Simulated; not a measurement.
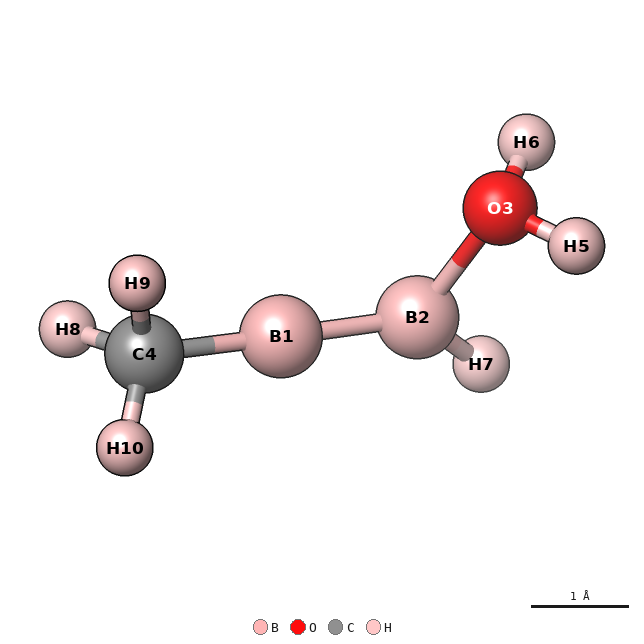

Orthographic view. Atoms fade into the background with distance from the viewer. Computed geometry: PBE0-D4/def2-TZVP optimisation. No frequency run is at hand to confirm it as a minimum.

Write a Z-matrix (Å, degrees) in the order of the atom numbers, with these reference atoms: 2 to 1; 3 to 2, 1; 4 to 1, 3, 2; 5 to 3, 2, 1; 6 to 3, 5, 2; 7 to 2, 1, 3; 8 to 4, 1, 7; 9 to 4, 8, 1; 10 to 4, 8, 9.

```
B  
B    1   1.524
O    2   1.621   1   115.0
C    1   1.531   3   145.3   2   180.0
H    3   0.964   2   109.9   1   120.6
H    3   0.964   5   108.1   2  -120.0
H    2   1.196   1   135.5   3  -179.9
H    4   1.094   1   114.9   7   -64.1
H    4   1.102   8   106.1   1   114.8
H    4   1.094   8   109.5   9   114.1
```

Run time: the PBE0-D4/def2-TZVP run behind this (10 atoms in its input) took 21 s (wall time) on 2 threads of AMD EPYC 7R43. The host was shared with other jobs. The program was a development build.
